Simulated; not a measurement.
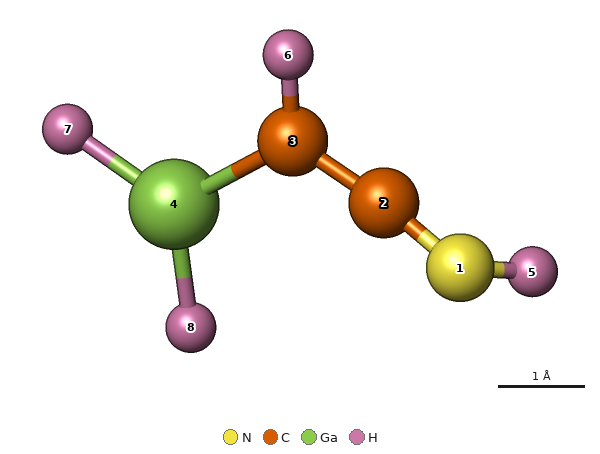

Fig. 1: The structure as given in the input (ball-and-stick view, seen at a tilt; atoms are numbered from 1 in the order of the input). Sticks mark near contacts. Bond lengths as drawn: C–C 1.32 Å, C–Ga 1.93 Å, C–H 1.10 Å, C–N 1.22 Å, Ga–H 1.56 Å and H–N 1.02 Å.

**C₂H₄GaN: single-point calculation**

System: C₂H₄GaN, SMILES N=C=[CH][GaH2].
Method: PBE0/def2-SVP, RKS, dispersion D4.

The geometry was optimised with r2SCAN/def2-SVP.

**The input**
```yaml
basis:
  gaussian:
    orbitals: def2-SVP
crystal:
  periodic: [false, false, false]
  atoms:
    - {symbol: N, position_ang: [0.337226, 2.072682, -0.860990]}
    - {symbol: C, position_ang: [0.361158, 1.121342, -0.094075]}
    - {symbol: C, position_ang: [0.469796, 0.014828, 0.623061]}
    - {symbol: Ga, position_ang: [-0.382338, -1.602478, 0.008410]}
    - {symbol: H, position_ang: [-0.411553, 2.762526, -0.783534]}
    - {symbol: H, position_ang: [1.043484, 0.059486, 1.555895]}
    - {symbol: H, position_ang: [-0.226895, -2.889954, 0.875997]}
    - {symbol: H, position_ang: [-1.190777, -1.538432, -1.324763]}
hamiltonian:
  xc: {name: PBE0}
  dispersion: d4
```

Run on 1 thread of Arm Neoverse V1, 24 GiB of memory available, shared host.

Run as:
```bash
dft run molecule.yaml --threads 1 --pin off --max-ram 3480MiB --events-out events.jsonl --progress --plain --runs-dir runs
```

**Output**
```
Functional definition: PBE0
  name "PBE0"
  parameter a = 0.25
  parameter kappa = 0.804
  parameter beta = 0.06672455060314922
  exchange = (1 - a)*pbe_x(kappa = kappa, mu = beta*pi^2/3) + a*exact_x
  correlation = pbe_c(beta = beta)
963 factors; integrals over basis functions are off by at most 1.1e-3 eV
mean field evaluation 1: about -55979.3567 eV, gradient 5.0e1 eV
mean field evaluation 2: about -55973.9814 eV, gradient 6.6e1 eV
mean field evaluation 4: about -55984.6995 eV, gradient 7.4e0 eV
mean field evaluation 8: about -55984.9229 eV, gradient 7.0e-1 eV
mean field evaluation 16: about -55984.9238 eV, gradient 8.6e-5 eV
mean field -55984.92380386 eV, -2057.4080018474 hartree, gradient 1.4e-5 eV, S^2 0.000000; 0 other end points of the search recorded, 0 dependent functions left out
reference -55984.92383255 eV, -2057.4080029018 hartree; 27, 27 occupied and 67, 67 virtual orbitals, 963 factors
Total energy: -55985.05330742 eV, -2057.4127610155 hartree
```

**Summary**

| quantity | value |
| --- | --- |
| outcome | converged |
| total energy | −2057.412761 hartree |
| SCF energy | −2057.408003 hartree |
| dispersion energy | −0.004758 hartree |
| basis functions | 94 |
| SCF solution under orbital rotations | stable |
| wall time | 2.9 s |
| peak memory | 0.18 GiB |
